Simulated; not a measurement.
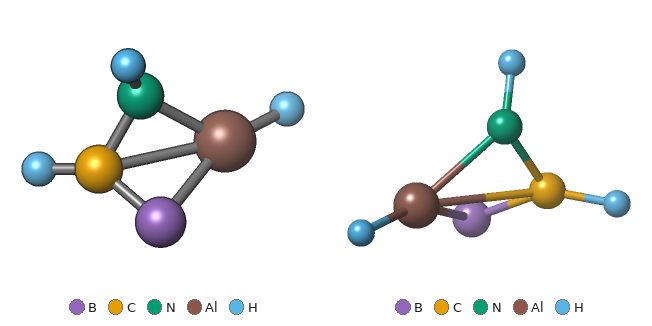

Two views of one molecule.

What is the molecular formula?

CH3AlBN, 7 atoms: 1 carbon, 3 hydrogen, 1 aluminium, 1 boron and 1 nitrogen.

What is the point group of this geometry?

C1.

More results for the same structure follow; atom numbers are the same in all pictures, views and colours differ. Computed geometry: PBE0-D4/def2-TZVP optimisation. No frequency run is at hand to confirm it as a minimum.

**Shape**

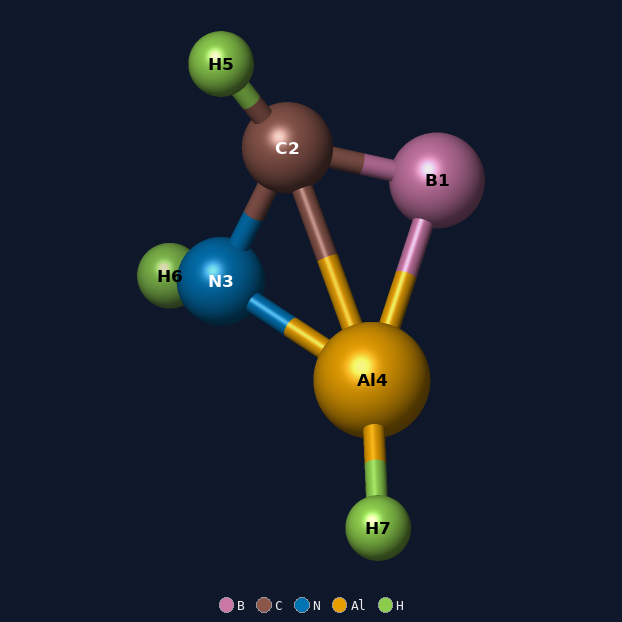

Numbered structure. No frequency run is at hand to confirm it as a minimum.

List the bonds and their lengths.

```
  bond  length (Å)
 B1–C2       1.441
B1–Al4       2.013
 C2–N3       1.452
C2–Al4       2.277
 C2–H5       1.084
N3–Al4       1.817
 N3–H6       1.010
Al4–H7       1.571
```

**Electronic properties**

No frequency run is at hand to confirm it as a minimum. Properties computed with RHF-CCSD(T), frozen core/def2-TZVPP.

Give the T1 diagnostic at this level.

0.023.

**Dipole moment**

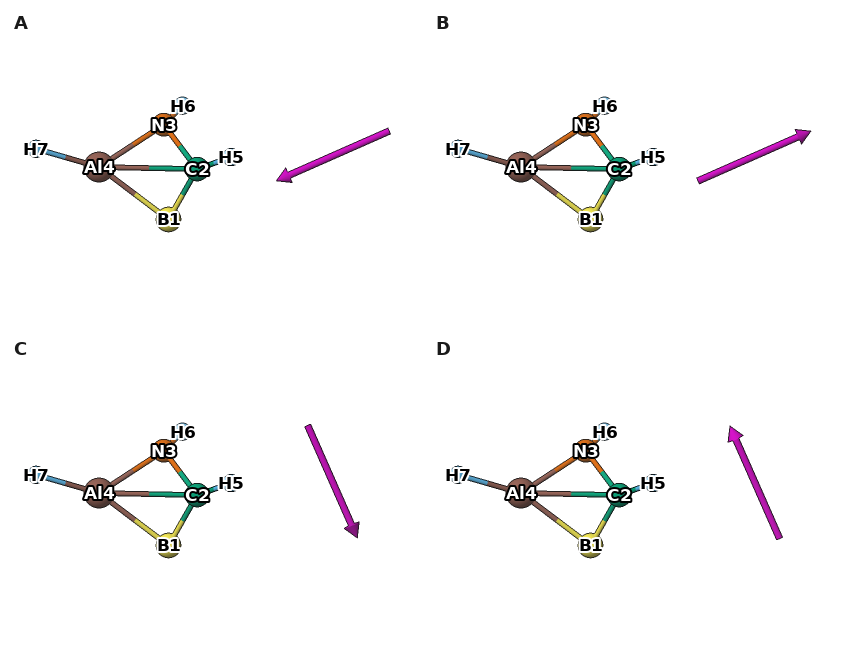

The same molecule four times, each with an arrow. No frequency run is at hand to confirm it as a minimum. Method: RKS PBE0-D4/def2-TZVP.

Which arrow points along the dipole moment, from the negative to the positive end?

D. The dipole moment is 1.66 D; it points from the side of B1 to the side of H7 (the outermost atoms at the two ends).

**Charges**

The questions are on Mulliken charges. No frequency run is at hand to confirm it as a minimum. Level of theory: RKS PBE0-D4/def2-TZVP.

Which atom carries the highest charge (most positive or least negative)?

Al4 (0.30 e).

And the lowest?

N3 (−0.38 e).

List the Mulliken charges.

```tsv
atom	value (e)
B1	−0.17
C2	−0.05
N3	−0.38
Al4	0.30
H5	0.13
H6	0.23
H7	−0.06
```

Mulliken values depend strongly on the basis set and can even reverse the polarity of a bond.

Wall-clock times with 7 atoms in the input: PBE0-D4/def2-TZVP, 25 s; CCSD(T)/def2-TZVPP, 29 s. They ran on 2 threads of Arm Neoverse V2. Launch command: `dft run in.yaml --threads 2 --pin off --events-out ev --progress --plain --max-ram 4352MiB`. The times give a sense of scale, and aren't a controlled comparison. The hosts were shared with other jobs. The program was a development build.
